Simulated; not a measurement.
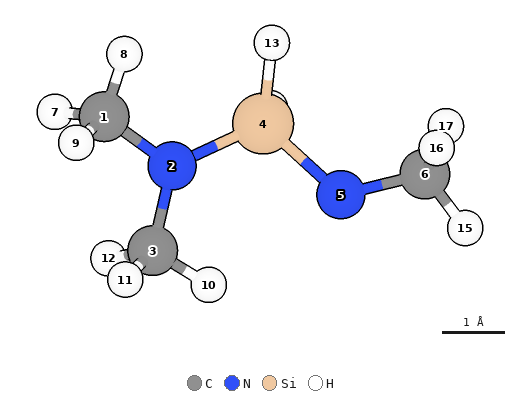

*The structure as given in the input (ball-and-stick view, seen at a tilt; atoms are numbered from 1 in the order of the input).*

# C3H11N2Si: single-point calculation

System: C3H11N2Si, multiplicity 2.
Method: B3LYP/def2-SVP, UKS.

The geometry was optimised with PBE0/def2-SVP.

### Input file
```yaml
crystal:
  periodic: [false, false, false]
  atoms:
    - {symbol: C, position_ang: [1.055174, -1.923673, -1.512221]}
    - {symbol: N, position_ang: [0.384537, -0.691652, -1.191019]}
    - {symbol: C, position_ang: [0.722268, 0.422966, -2.041755]}
    - {symbol: Si, position_ang: [-0.979405, -0.626829, -0.134088]}
    - {symbol: N, position_ang: [-0.990800, 0.954570, 0.615174]}
    - {symbol: C, position_ang: [-1.658107, 1.250526, 1.828508]}
    - {symbol: H, position_ang: [0.793147, -2.308018, -2.519277]}
    - {symbol: H, position_ang: [0.800810, -2.708126, -0.782723]}
    - {symbol: H, position_ang: [2.154150, -1.793894, -1.490543]}
    - {symbol: H, position_ang: [0.240707, 1.339895, -1.671936]}
    - {symbol: H, position_ang: [1.814335, 0.599606, -2.040354]}
    - {symbol: H, position_ang: [0.415767, 0.265175, -3.095950]}
    - {symbol: H, position_ang: [-0.843640, -1.783750, 0.811769]}
    - {symbol: H, position_ang: [-2.333965, -0.721843, -0.790058]}
    - {symbol: H, position_ang: [-1.804462, 2.335273, 1.973826]}
    - {symbol: H, position_ang: [-1.037923, 0.897525, 2.680592]}
    - {symbol: H, position_ang: [-2.636134, 0.741329, 1.956105]}
basis:
  gaussian: {orbitals: def2-SVP}
magnetization: {spin_polarized: true, initial_magnetization: 1}
hamiltonian: {xc: {name: B3LYP}}
```

Run on 8 threads of Arm Neoverse V2, 24 GiB of memory available, shared host.

Launch command:
```bash
dft run job.yaml --threads 8 --pin off --max-ram 17400MiB --events-out events.jsonl --progress --plain --runs-dir runs
```

### The program's output
```
Functional definition: B3LYP
  name "B3LYP"
  parameter a0 = 0.2
  parameter ax = 0.72
  parameter ac = 0.81
  exchange = (1 - a0 - ax)*slater_x + ax*b88_x + a0*exact_x
  correlation = (1 - ac)*vwn_rpa_c + ac*lyp_c
1461 factors; integrals over basis functions are off by at most 1.6e-3 eV
mean field evaluation 1: about -14128.6787 eV, gradient 4.8e1 eV
mean field evaluation 2: about -14113.1652 eV, gradient 7.4e1 eV
mean field evaluation 4: about -14140.1505 eV, gradient 4.4e0 eV
mean field evaluation 8: about -14140.4630 eV, gradient 3.8e-1 eV
mean field evaluation 16: about -14140.4638 eV, gradient 1.9e-3 eV
mean field -14140.46382215 eV, -519.6524607133 hartree, gradient 4.5e-5 eV, S^2 0.753721; 2 other end points of the search recorded, 0 dependent functions left out
reference -14140.46411374 eV, -519.6524714292 hartree; 29, 28 occupied and 114, 115 virtual orbitals, 1461 factors
Total energy: -14140.46411374 eV, -519.6524714292 hartree
```

### Key numbers

```json
{"quantity": "outcome", "value": "converged"}
{"quantity": "total energy", "value": "−519.652471 hartree"}
{"quantity": "basis functions", "value": "143"}
{"quantity": "⟨S²⟩", "value": "0.754"}
{"quantity": "SCF solution under orbital rotations", "value": "stable"}
{"quantity": "wall time", "value": "2.4 s (CPU time 17 s)"}
{"quantity": "peak memory", "value": "0.53 GiB"}
```
